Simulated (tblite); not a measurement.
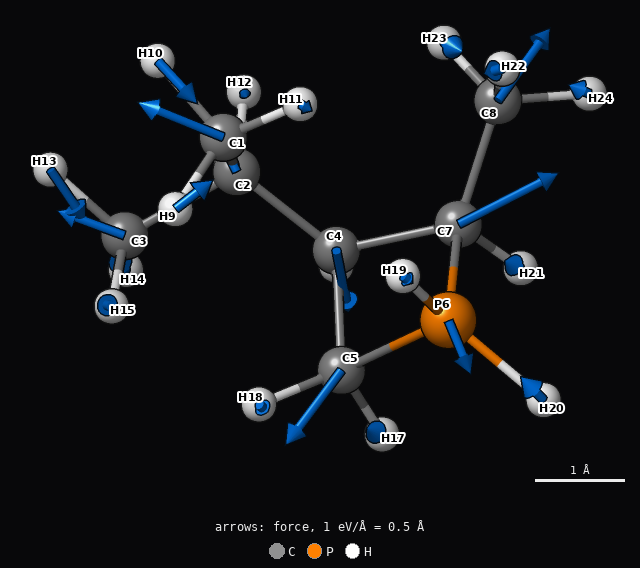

Starting geometry of C$_{7}$H$_{16}$P (charge +1) with the computed forces as blue arrows. Style: ball-and-stick. Shown face on.

Theory: tblite 0.8.0, GFN2-xTB geometry optimisation, gas phase. 

Q: What follows when this structure is relaxed?

A: It isn't relaxed: the largest force vector, on a C atom, is 2.61 eV/Å. The final displacements have little in common with the starting forces (cosine between the two patterns 0.21). The energy falls by 95.7 kJ/mol in 95 geometry steps. An H atom moves most after the best rigid fit: 0.88 Å. By element the largest moves are H 0.88 Å, C 0.25 Å, P 0.10 Å. Near-neighbour distances that change, for instance: C–C 1.488 → 1.568 Å, C–C 1.477 → 1.533 Å, C–H 1.141 → 1.086 Å, C–P 1.798 → 1.839 Å. Bond angles that change, for instance: H–P–H 116.2° → 106.0°, C–P–C 72.6° → 79.0°, C–P–H 111.6° → 117.7°. Groups turn about C–C by about 40°.
